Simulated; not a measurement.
# Co(0001) / 5 layers hBN / Co(0001) under bias, part 4 of 4

How much leaks through the barrier in Co(0001) / 5 layers hBN / Co(0001)?

unnamed code; plane-wave DFT, PBE+D3(BJ), PAW files, collinear spin; relaxation of a short slab with its lowest layers held (the session's first sound run).

So far. Step 2 (Relaxing the junction's middle): The largest force component on a free atom ends at 0.010 eV/Å, under the tolerance of 0.03, after 10 steps. Step 3 (Current against voltage): The biased cycles converged, and the potential of a lead differs from one period to the next by at most 22 meV, within some hundredths of an eV as wanted.

### 5. The sweep with antiparallel moments

The upper electrode's moments are turned round and all else is kept, so that majority electrons of one side must enter minority states of the other.

This step: plane-wave DFT, PBE, PAW files, collinear spin; density and current solved under bias between two reservoirs (Landauer), middle relaxed in a short slab, bulk layers laid on.

input.yaml

```yaml
crystal:
  lattice:
    - [2.5054, 0.0, 0.0]
    - [-1.2527, 2.1697400466, 0.0]
    - [0.0, 0.0, 77.8753828855]
  atoms:
    - { symbol: Co, position: [0.0, 0.0, 0.0898871985], spin: 2.0 }
    - { symbol: Co, position: [0.3333333333, 0.6666666667, 0.1161426071], spin: 2.0 }
    - { symbol: Co, position: [0.0, 0.0, 0.1423980158], spin: 2.0 }
    - { symbol: Co, position: [0.3333333333, 0.6666666667, 0.1686534244], spin: 2.0 }
    - { symbol: Co, position: [0.0, 0.0, 0.194908833], spin: 2.0 }
    - { symbol: Co, position: [0.3333333333, 0.6666666667, 0.2211642417], spin: 2.0 }
    - { symbol: Co, position: [0.0, 0.0, 0.2474196503], spin: 2.0 }
    - { symbol: Co, position: [0.3333333333, 0.6666666667, 0.2736750589], spin: 2.0 }
    - { symbol: Co, position: [0.0, 0.0, 0.2999304676], spin: 2.0 }
    - { symbol: Co, position: [0.3333333333, 0.6666666667, 0.3261858762], spin: 2.0 }
    - { symbol: Co, position: [0.0, 0.0, 0.3524412848], spin: 2.0 }
    - { symbol: Co, position: [0.3333333333, 0.6666666667, 0.3781303175], spin: 2.0 }
    - { symbol: Co, position: [0.0, 0.0, 0.4028491323], spin: 2.0 }
    - { symbol: "N", position: [0.0, 0.0, 0.4299700916] }
    - { symbol: B, position: [0.3333333333, 0.6666666667, 0.4283838135] }
    - { symbol: "N", position: [0.3333333333, 0.6666666667, 0.470495284] }
    - { symbol: B, position: [0.0, 0.0, 0.4704922522] }
    - { symbol: "N", position: [0.0, 0.0, 0.5128706678] }
    - { symbol: B, position: [0.3333333333, 0.6666666667, 0.5128697294] }
    - { symbol: "N", position: [0.3333333333, 0.6666666667, 0.5552171772] }
    - { symbol: B, position: [0.0, 0.0, 0.5552178498] }
    - { symbol: "N", position: [0.0, 0.0, 0.5957265438] }
    - { symbol: B, position: [0.3333333333, 0.6666666667, 0.5973163345] }
    - { symbol: Co, position: [0.0, 0.0, 0.6228648578], spin: -2.0 }
    - { symbol: Co, position: [0.3333333333, 0.6666666667, 0.6475587152], spin: -2.0 }
    - { symbol: Co, position: [0.0, 0.0, 0.6738141238], spin: -2.0 }
    - { symbol: Co, position: [0.3333333333, 0.6666666667, 0.7000695324], spin: -2.0 }
    - { symbol: Co, position: [0.0, 0.0, 0.7263249411], spin: -2.0 }
    - { symbol: Co, position: [0.3333333333, 0.6666666667, 0.7525803497], spin: -2.0 }
    - { symbol: Co, position: [0.0, 0.0, 0.7788357583], spin: -2.0 }
    - { symbol: Co, position: [0.3333333333, 0.6666666667, 0.805091167], spin: -2.0 }
    - { symbol: Co, position: [0.0, 0.0, 0.8313465756], spin: -2.0 }
    - { symbol: Co, position: [0.3333333333, 0.6666666667, 0.8576019842], spin: -2.0 }
    - { symbol: Co, position: [0.0, 0.0, 0.8838573929], spin: -2.0 }
    - { symbol: Co, position: [0.3333333333, 0.6666666667, 0.9101128015], spin: -2.0 }
magnetization:
  spin_polarized: true
kpoints:
  mp_grid: { grid: [9, 9, 1] }
hamiltonian:
  xc: pbe
scf:
  occupations: { method: fermi_dirac, width: 0.1 }
  max_iter: 80
output:
  current_voltage:
    leads: [[4, 6], [29, 31]]
    bias: [0.25, 0.5, 1.0]
    kmesh: [24, 24]
    de: 0.036
    electrode_ends: [12, 23]
  write_potential: true
  write_density: true
  volumetric_format: npy
```

The run is started by

```
> dft run input.yaml --threads 4 --pin off --max-ram 15360MiB --backend cpu --events-out ev --progress --plain --runs-dir out
```

Numbers of over 12 decimals in the logs are rounded to 6 here.

The program printed:

```text
[...]
Crystal: 35 atoms, lattice volume = 423.336 Å³
Basis set: ecut = 420 eV, 8235 PW (Γ)
Bands: 309, of which v1, the nominal top of the filled ones, is band 233 counted from 1 (232 counted from 0)
Symmetry: 6 space group operations
[...]
k-points: 12 of 81 (time reversal used)
[...]
Starting moments: Σ|m| = 50 μB on 25 of 35 sites
[...]
SCF iter   1: F=—  HF=-130861.787242 eV  |F-HF|=—  |Δ(HF+E_count)|=         —  Δρ=6.26e-2 (↑6.26e-2 ↓6.25e-2)  dr2=7.64e1  dr2_m=1.10e0  M=1.643 μB ∫|m|=45.677 μB  β_m=0.30  ethr=3.10e-3  ⟨swp⟩=6.1  Hψ=28992  notcnv=0  defer=527
[...]
SCF iter  17: F=-130863.295150 eV  HF=-130863.295150 eV  |F-HF|=8.53e-9  |Δ(HF+E_count)|=   3.14e-9  Δρ=4.51e-7 (↑4.49e-7 ↓4.51e-7)  dr2=8.64e-9  dr2_m=3.03e-10  M=1.594 μB ∫|m|=43.995 μB  ethr=8.28e-12  ⟨swp⟩=10.5  Hψ=36963  notcnv=0
SCF 1 converged in 17 iterations: F = -130863.295150 eV  dr2 = 8.64e-9
[...]
bias +0 V, iteration  1: dr2 1.74e-1 eV, mean Fermi level 12.7967 eV
bias +0 V, iteration  2: dr2 6.70e-2 eV, mean Fermi level 12.7980 eV
bias +0 V, iteration  3: dr2 7.70e-3 eV, mean Fermi level 12.7963 eV
bias +0 V, iteration  4: dr2 3.79e-3 eV, mean Fermi level 12.8007 eV
bias +0 V, iteration  5: dr2 1.82e-3 eV, mean Fermi level 12.7974 eV
bias +0 V, iteration  6: dr2 3.26e-4 eV, mean Fermi level 12.7979 eV
bias +0 V, iteration  7: dr2 4.17e-5 eV, mean Fermi level 12.7979 eV
bias +0 V, iteration  8: dr2 1.28e-5 eV, mean Fermi level 12.7982 eV
bias +0 V, iteration  9: dr2 7.05e-6 eV, mean Fermi level 12.7983 eV
bias +0 V, iteration 10: dr2 4.60e-6 eV, mean Fermi level 12.7983 eV
bias +0 V, iteration 11: dr2 7.46e-7 eV, mean Fermi level 12.7983 eV
bias +0 V, iteration 12: dr2 2.11e-7 eV, mean Fermi level 12.7983 eV
bias +0 V, iteration 13: dr2 3.41e-8 eV, mean Fermi level 12.7983 eV
bias +0.25 V, iteration  1: dr2 4.27e2 eV, mean Fermi level 12.7920 eV
bias +0.25 V, iteration  2: dr2 1.56e2 eV, mean Fermi level 12.7957 eV
bias +0.25 V, iteration  3: dr2 1.09e0 eV, mean Fermi level 12.7942 eV
bias +0.25 V, iteration  4: dr2 7.01e-2 eV, mean Fermi level 12.7931 eV
bias +0.25 V, iteration  5: dr2 1.33e-1 eV, mean Fermi level 12.7981 eV
bias +0.25 V, iteration  6: dr2 3.85e-3 eV, mean Fermi level 12.7944 eV
bias +0.25 V, iteration  7: dr2 1.62e-2 eV, mean Fermi level 12.7958 eV
bias +0.25 V, iteration  8: dr2 2.00e-3 eV, mean Fermi level 12.7944 eV
bias +0.25 V, iteration  9: dr2 3.81e-3 eV, mean Fermi level 12.7951 eV
bias +0.25 V, iteration 10: dr2 1.48e-4 eV, mean Fermi level 12.7949 eV
bias +0.25 V, iteration 11: dr2 5.14e-5 eV, mean Fermi level 12.7951 eV
bias +0.25 V, iteration 12: dr2 1.81e-5 eV, mean Fermi level 12.7949 eV
bias +0.25 V, iteration 13: dr2 5.14e-5 eV, mean Fermi level 12.7950 eV
bias +0.25 V, iteration 14: dr2 2.92e-6 eV, mean Fermi level 12.7949 eV
bias +0.25 V, iteration 15: dr2 5.77e-6 eV, mean Fermi level 12.7950 eV
bias +0.25 V, iteration 16: dr2 1.04e-6 eV, mean Fermi level 12.7950 eV
bias +0.25 V, iteration 17: dr2 1.07e-7 eV, mean Fermi level 12.7950 eV
bias +0.25 V, iteration 18: dr2 1.57e-7 eV, mean Fermi level 12.7950 eV
bias +0.25 V, iteration 19: dr2 1.18e-7 eV, mean Fermi level 12.7950 eV
bias +0.25 V, iteration 20: dr2 2.73e-9 eV, mean Fermi level 12.7950 eV
bias +0.5 V, iteration  1: dr2 5.51e-6 eV, mean Fermi level 12.7917 eV
bias +0.5 V, iteration  2: dr2 4.21e-7 eV, mean Fermi level 12.7916 eV
bias +0.5 V, iteration  3: dr2 1.23e-6 eV, mean Fermi level 12.7916 eV
bias +0.5 V, iteration  4: dr2 9.65e-7 eV, mean Fermi level 12.7916 eV
bias +0.5 V, iteration  5: dr2 1.03e-7 eV, mean Fermi level 12.7916 eV
bias +0.5 V, iteration  6: dr2 5.93e-8 eV, mean Fermi level 12.7916 eV
bias +1 V, iteration  1: dr2 4.08e-5 eV, mean Fermi level 12.7849 eV
bias +1 V, iteration  2: dr2 5.96e-5 eV, mean Fermi level 12.7851 eV
bias +1 V, iteration  3: dr2 2.52e-5 eV, mean Fermi level 12.7852 eV
bias +1 V, iteration  4: dr2 7.54e-5 eV, mean Fermi level 12.7852 eV
bias +1 V, iteration  5: dr2 8.77e-6 eV, mean Fermi level 12.7853 eV
bias +1 V, iteration  6: dr2 3.94e-6 eV, mean Fermi level 12.7853 eV
bias +1 V, iteration  7: dr2 1.05e-7 eV, mean Fermi level 12.7853 eV
bias +1 V, iteration  8: dr2 1.56e-8 eV, mean Fermi level 12.7853 eV
transmission: 696 of 6954 steps passed
transmission: 1396 of 6954 steps passed
[...]
transmission: 6954 of 6954 steps passed
[...]
SCF converged after 17 iterations
Magnetization: 1.5942 μB (233.2971 up, 231.7029 down)
Absolute magnetization: 44.0102 μB (∫|ρ↑−ρ↓|, with the PAW one-centre terms)
[...]
Per-site moments (μB) at R_I (Å): [(1.771804, 1.033141), (1.690388, 1.033141), (1.651651, 1.033141), (1.660292, 1.033141), (1.656216, 1.033141), (1.654365, 1.033141), (1.657714, 1.033141), (1.661832, 1.033141), (1.655796, 1.033141), (1.665169, 1.033141), (1.644963, 1.018342), (1.634186, 0.993253), (1.566458, 0.871223), (0.00704805, 0.598850), (-0.00931956, 0.598850), (0.000442078, 0.596679), (-4.02411768120296e-5, 0. [...]
Free energy (F): -130863.295150 eV
[...]
Internal energy: -130862.477709 eV  (E = F + TS)
E sigma→0 (E₀):  -130862.886429 eV
Entropy (-TS):   -0.817441 eV (-23.355 meV/atom)
Fermi energy:    12.793870 eV
[...]
--- Band table (eV; the first three rows and the last of 24) ---
  k-point 0 ↑: bands = [... 229 lower, 11.9022, 11.9197, 11.9197, 11.9433, 11.9433, 11.9888, 11.9888, 12.0714, ... 72 higher]
  k-point 1 ↑: bands = [... 229 lower, 11.9930, 12.0037, 12.0358, 12.0555, 12.0744, 12.0808, 12.1120, 12.1663, ... 72 higher]
  k-point 2 ↑: bands = [... 229 lower, 12.2161, 12.2230, 12.2309, 12.2816, 12.3540, 12.4380, 12.5256, 12.5925, ... 72 higher]
  k-point 11 ↓: bands = [... 229 lower, 13.4260, 13.5311, 13.6234, 13.6482, 13.6587, 13.6749, 13.7013, 13.7148, ... 72 higher]
--- Current–voltage curve ---
[...]
electrodes : end at 31.37 and 48.51 Å
  density    : 338 bands, filled at a thermal energy of 1.000e-1 eV; current at 300 K
[...]
+1    4.7790e-11          4.7034e-11           4.7884e-11      1.3887e-10     +0.998           4.15e-3           21.8   8
  At 0 V the conductance is 3.1220e-11 S, 5.7432e8 S/m².
```

The job ended after 50 min (4 threads of Arm Neoverse V1, shared host; peak memory 4.9 GiB; 3.1 h of CPU time).

Numbers from this step:

```yaml
magnetization: 1.594 μB
conductance_at_0_v: 5.74e8 S/m²
conductance_at_0_v_per_cell: 4.03e-7 G₀
current_at_0p25_v: 8.22e-12 A
current_at_0p5_v: 1.71e-11 A
current_at_1_v: 4.78e-11 A
i_v_at_the_lowest_positive_bias_per_cell: 4.24e-7 G₀
```

Cell area 5.436 Å². Current through one cell against bias:

| bias (V) | I (pA) | current ampere up (pA) | current_ampere down (pA) |
| --- | --- | --- | --- |
| 0.000 | 0 | 0 | 0 |
| 0.250 | 8.22 | 4.66 | 3.55 |
| 0.500 | 17.1 | 11.7 | 5.37 |
| 1.000 | 47.8 | 36.0 | 11.8 |

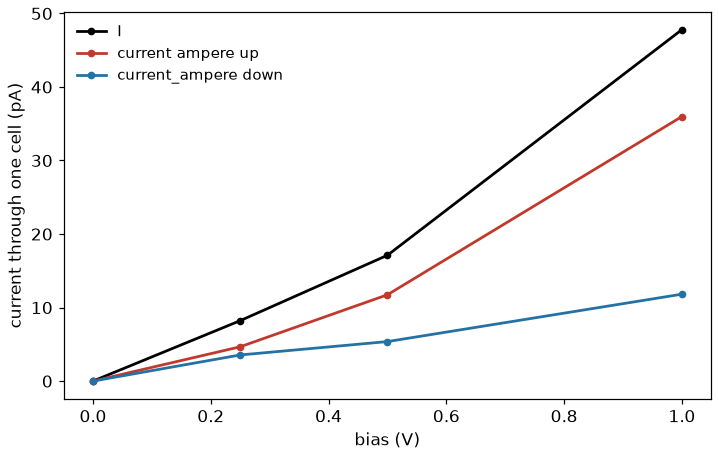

Current through one cell, plotted against bias.

Curves for up to five of the biases; the window between the two Fermi levels is ±V/2. The transmission per spin, zone mean, spin up by energy, zero at the mean Fermi level; read off at these points:

| energy (eV) | 0 V | 0.25 V | 0.5 V | 1 V |
| --- | --- | --- | --- | --- |
| -0.60 | - | - | - | 1.5e-7 |
| -0.40 | - | - | 4.4e-7 | 3.4e-7 |
| -0.20 | 4.3e-7 | 4.3e-7 | 4.0e-7 | 5.6e-7 |
| -0.07 | 4.8e-7 | 4.2e-7 | 4.8e-7 | 7.2e-7 |
| 0.00 | 4.2e-7 | 4.8e-7 | 5.5e-7 | 8.8e-7 |
| 0.20 | 5.4e-7 | 7.1e-7 | 8.6e-7 | 8.9e-7 |
| 0.40 | - | - | 1.2e-6 | 1.7e-6 |
| 0.43 | - | - | 1.3e-6 | 1.8e-6 |
| 0.47 | - | - | 7.6e-7 | 3.9e-6 |
| 0.60 | - | - | - | 2.4e-6 |

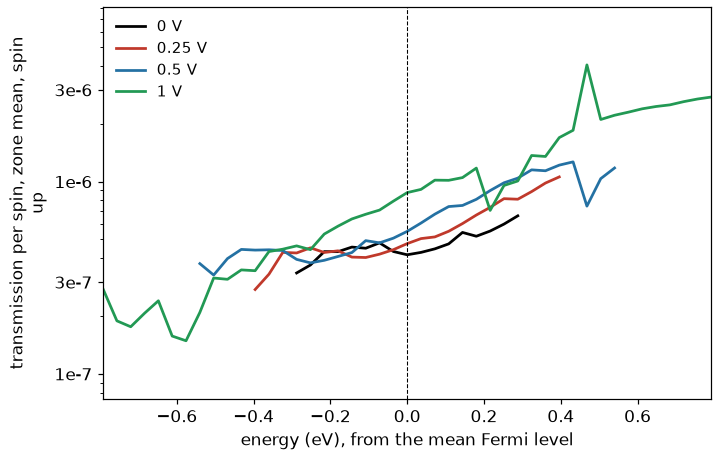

Transmission per spin, zone mean, spin up against energy.

Curves for up to five of the biases; the window between the two Fermi levels is ±V/2. Table of transmission per spin, zone mean, spin down by energy, zero at the mean Fermi level; read off at these points:

| energy (eV) | 0 V | 0.25 V | 0.5 V | 1 V |
| --- | --- | --- | --- | --- |
| -0.70 | - | - | - | 3.6e-7 |
| -0.60 | - | - | - | 3.7e-7 |
| -0.50 | - | - | 3.0e-7 | 3.5e-7 |
| -0.40 | - | - | 2.4e-7 | 3.9e-7 |
| -0.30 | - | 1.5e-7 | 1.5e-7 | 5.5e-7 |
| -0.29 | - | 1.6e-7 | 1.2e-7 | 5.5e-7 |
| -0.22 | 4.5e-7 | 1.0e-7 | 7.6e-8 | 2.8e-7 |
| -0.20 | 4.2e-7 | 1.2e-7 | 1.1e-7 | 2.8e-7 |
| -0.10 | 3.6e-7 | 3.6e-7 | 1.2e-7 | 2.4e-7 |
| -0.07 | 3.7e-7 | 4.2e-7 | 2.2e-7 | 4.2e-7 |
| 0.00 | 3.6e-7 | 3.7e-7 | 3.5e-7 | 7.9e-8 |
| 0.10 | 4.4e-7 | 3.7e-7 | 3.7e-7 | 1.7e-7 |
| 0.20 | 5.5e-7 | 4.3e-7 | 3.9e-7 | 2.6e-7 |
| 0.30 | - | 5.8e-7 | 4.2e-7 | 3.8e-7 |
| 0.40 | - | - | 5.5e-7 | 3.9e-7 |
| 0.50 | - | - | 6.5e-7 | 4.1e-7 |
| 0.60 | - | - | - | 5.2e-7 |
| 0.70 | - | - | - | 6.0e-7 |

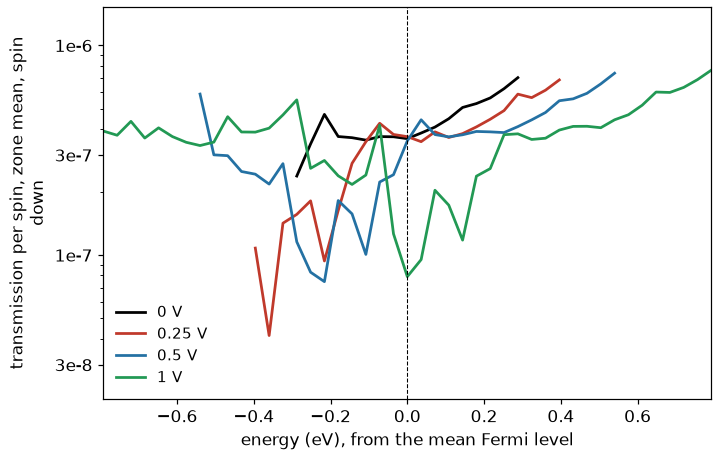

Transmission per spin, zone mean, spin down, plotted against energy.

Open channels of the leads at 0 V, zone mean against energy, zero at the Fermi level:

| energy (eV) | channels left up | channels_left down | channels right up | channels_right down |
| --- | --- | --- | --- | --- |
| -0.288 | 0.531 | 1.23 | 1.23 | 0.531 |
| -0.252 | 0.531 | 1.26 | 1.26 | 0.531 |
| -0.216 | 0.573 | 1.27 | 1.27 | 0.531 |
| -0.180 | 0.594 | 1.27 | 1.27 | 0.594 |
| -0.144 | 0.562 | 1.29 | 1.29 | 0.562 |
| -0.108 | 0.583 | 1.28 | 1.28 | 0.583 |
| -0.072 | 0.583 | 1.23 | 1.23 | 0.583 |
| -0.036 | 0.583 | 1.30 | 1.30 | 0.583 |
| 0.000 | 0.583 | 1.26 | 1.26 | 0.583 |
| 0.036 | 0.583 | 1.32 | 1.32 | 0.583 |
| 0.072 | 0.573 | 1.27 | 1.27 | 0.573 |
| 0.108 | 0.573 | 1.31 | 1.31 | 0.573 |
| 0.144 | 0.562 | 1.31 | 1.31 | 0.562 |
| 0.180 | 0.542 | 1.24 | 1.24 | 0.542 |
| 0.216 | 0.562 | 1.24 | 1.24 | 0.562 |
| 0.252 | 0.604 | 1.24 | 1.24 | 0.604 |
| 0.288 | 0.604 | 1.20 | 1.20 | 0.604 |

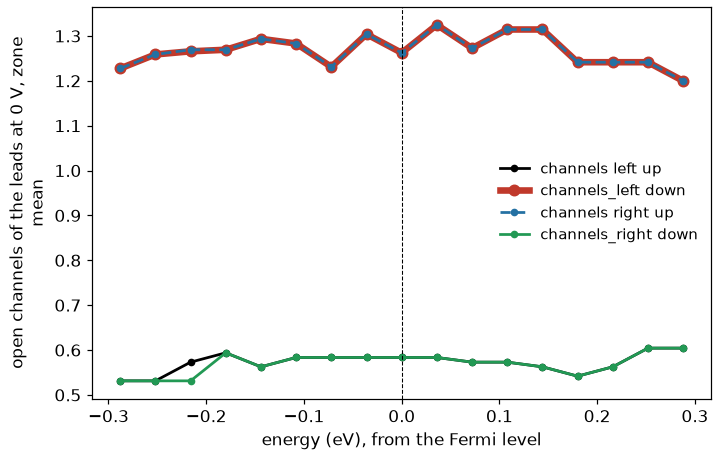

Open channels of the leads at 0 V, zone mean against energy.

Table of Hartree potential energy less that at 0 V, planar mean by z:

| z (Å) | 0.25 V (eV) | 0.5 V (eV) | 1 V (eV) |
| --- | --- | --- | --- |
| 0 | -0.00317 | -0.00581 | -0.0146 |
| 5 | 0.111 | 0.223 | 0.448 |
| 10 | 0.122 | 0.243 | 0.487 |
| 15 | 0.122 | 0.243 | 0.487 |
| 20 | 0.122 | 0.243 | 0.487 |
| 25 | 0.122 | 0.243 | 0.487 |
| 30 | 0.122 | 0.243 | 0.486 |
| 35 | 0.0866 | 0.173 | 0.348 |
| 40 | -0.00375 | -0.00744 | -0.0141 |
| 45 | -0.0971 | -0.194 | -0.388 |
| 50 | -0.128 | -0.256 | -0.512 |
| 55 | -0.128 | -0.257 | -0.513 |
| 60 | -0.128 | -0.255 | -0.510 |
| 65 | -0.128 | -0.257 | -0.513 |
| 70 | -0.128 | -0.256 | -0.510 |
| 75 | -0.0706 | -0.141 | -0.289 |

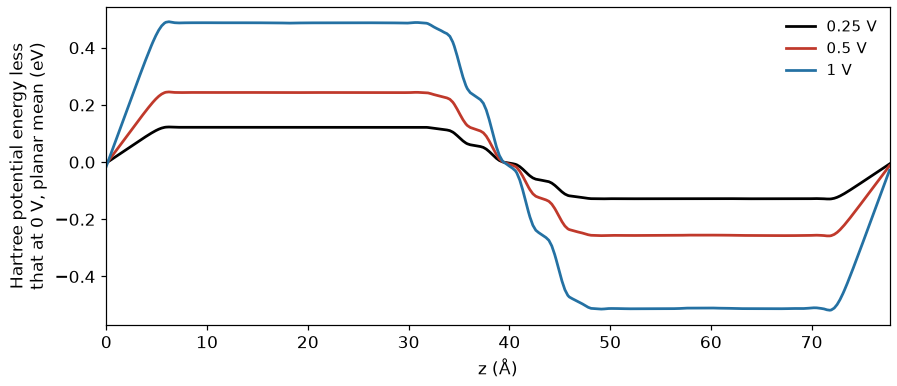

Hartree potential energy less that at 0 V, planar mean against z.

The conductance at 0 V is 5.7e8 S/m², 45 % under the 1.0e9 S/m² of the last finished run.

### 6. Differences of the sweep

This step: plane-wave DFT, PBE, PAW files, collinear spin; density and current solved under bias between two reservoirs (Landauer), differences of the sweep.

dI/dV by differences against bias:

| bias (V) | dI/dV by differences (G0 a cell) |
| --- | --- |
| 0.125 | 4.2e-7 |
| 0.375 | 4.6e-7 |
| 0.750 | 7.9e-7 |

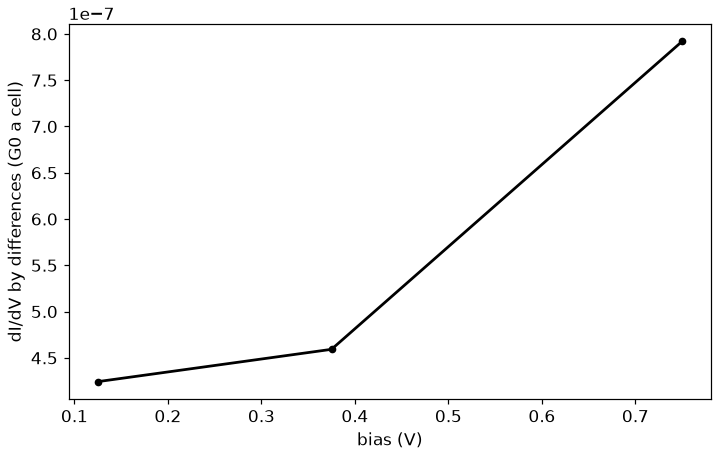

dI/dV by differences against bias.

### 7. Magnetoresistance at zero bias

This step: plane-wave DFT, PBE, PAW files, collinear spin; density and current solved under bias between two reservoirs (Landauer), middle relaxed in a short slab, bulk layers laid on; (parallel - antiparallel) / antiparallel.

Numbers from this step:

```yaml
parallel: 1.04e9
antiparallel: 5.74e8
tunnel_magnetoresistance: 80.21 %
```

The parallel state passes 1.80 times what the antiparallel one does.

### 8. Magnetoresistance at 0.5 V

This step gave:

| Item | Value |
| --- | --- |
| parallel | 2.68e-11 |
| antiparallel | 1.71e-11 |
| tunnel magnetoresistance | 56.36 % |

The parallel state passes 1.56 times what the antiparallel one does.

### 9. Magnetoresistance at 1 V

This step gave:

```
parallel                 : 5.16e-11
antiparallel             : 4.78e-11
tunnel magnetoresistance : 7.915 %
```

The parallel state passes 1.08 times what the antiparallel one does.

### 10. Results

| Quantity | Value |
| --- | --- |
| conductance at 0 V, parallel moments | 1.0e9 S/m² |
| current density at 0.25 V, parallel moments | 2.53e8 A/m² |
| current density at 0.5 V, parallel moments | 4.92e8 A/m² |
| current density at 1 V, parallel moments | 9.49e8 A/m² |
| voltage drop at 1 V, parallel moments | 0.998 V |
| tunnel magnetoresistance (at zero bias) | 80.2 % |
| tunnel magnetoresistance (of the current at 0.5 V) | 56.4 % |
| tunnel magnetoresistance (of the current at 1 V) | 7.92 % |

What this shows: With parallel moments the junction passes 9.5e8 A/m² at 1 V and has a conductance of 1.0e9 S/m² at 0 V; the magnetoresistance at zero bias is 80 %. With 7.3e-7 G0 per surface cell the junction is in the tunnelling regime. 99.8 % of the bias falls between the cuts in the two leads at 1 V, the rest at the reservoirs. I/V changes by a factor of 0.94 from 0.25 to 1 V: the curve is close to ohmic. The program's estimate of what unresolved edges and levels may hide is 30 times the current at worst; it passes a fifth at 0.25, 0.5 and 1 V, so those currents, and ratios taken from them, are uncertain by as much. On every other k-point the current of the parallel run differs by up to 1.4 % (at 0.5 V), a sign, though no proof, that the mesh serves. On every other k-point the current of the antiparallel run differs by up to 2.9 % (at 0.25 V), a sign, though no proof, that the mesh serves. There the estimate for unresolved edges and levels reaches 4.2 times the current. The magnetoresistance goes from 80 % at zero bias to 7.9 % at the largest bias. Spin flips, magnons and disorder, which lower it in experiments, are absent. A semilocal functional makes the barrier's gap too small, which is expected to leave the current too high. One magnetic start was tried for each arrangement, and the two spins conduct in parallel without mixing. The hBN is strained by 0.056 % in plane.

[Logs are printed without paths, hosts, clocks, repeated set-up lines and the standing remarks that a program may print on its own settings, such as how far it seeks lower states.]

[Hosts, paths, dates, database ids (printed as entryN), source tags and the programs' standing remarks are cut or masked in the printed files.]
